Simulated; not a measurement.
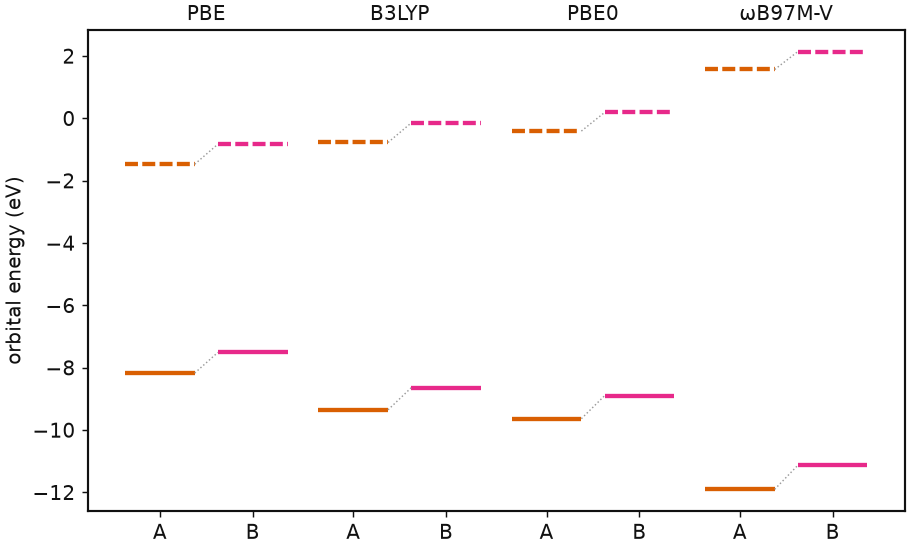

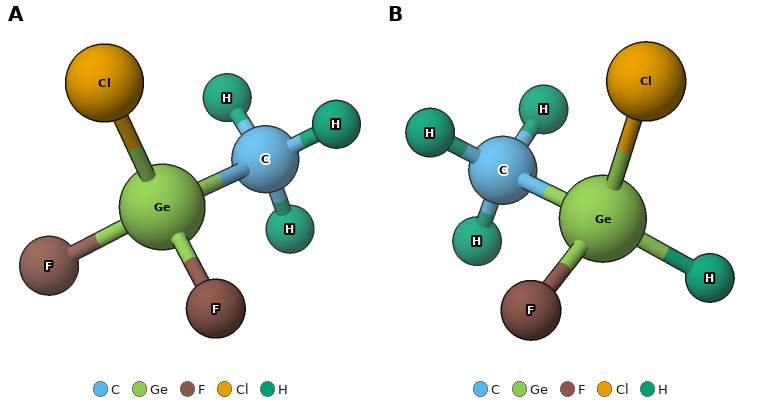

One change: A, CH₃ClF₂Ge (SMILES [CH3][Ge]([F])([F])[Cl]), becomes B, CH₄ClFGe (SMILES [CH3][Ge@H]([F])[Cl]). F on Ge is replaced by H. HOMO (solid) and LUMO (dashed) computed in def2-TZVPP at PBE0-D4/def2-TZVP geometries, both minima by their frequencies, gas phase. Empty levels above zero depend strongly on the basis.

**What does the change do to HOMO and LUMO?**

PBE: the HOMO rises by 0.67 eV, the LUMO rises by 0.64 eV, and the separation goes from 6.70 to 6.68 eV. B3LYP: the HOMO rises by 0.71 eV, the LUMO rises by 0.63 eV, and the separation goes from 8.58 to 8.50 eV. PBE0: the HOMO rises by 0.74 eV, the LUMO rises by 0.60 eV, and the separation goes from 9.23 to 9.09 eV. ωB97M-V: the HOMO rises by 0.77 eV, the LUMO rises by 0.58 eV, and the separation goes from 13.47 to 13.27 eV.

**Do the functionals agree on the effect?**

They agree on the direction for both levels; the HOMO shift lies between 0.67 and 0.77 eV and the LUMO shift between 0.58 and 0.64 eV, while the separations themselves differ by up to 6.8 eV between functionals.
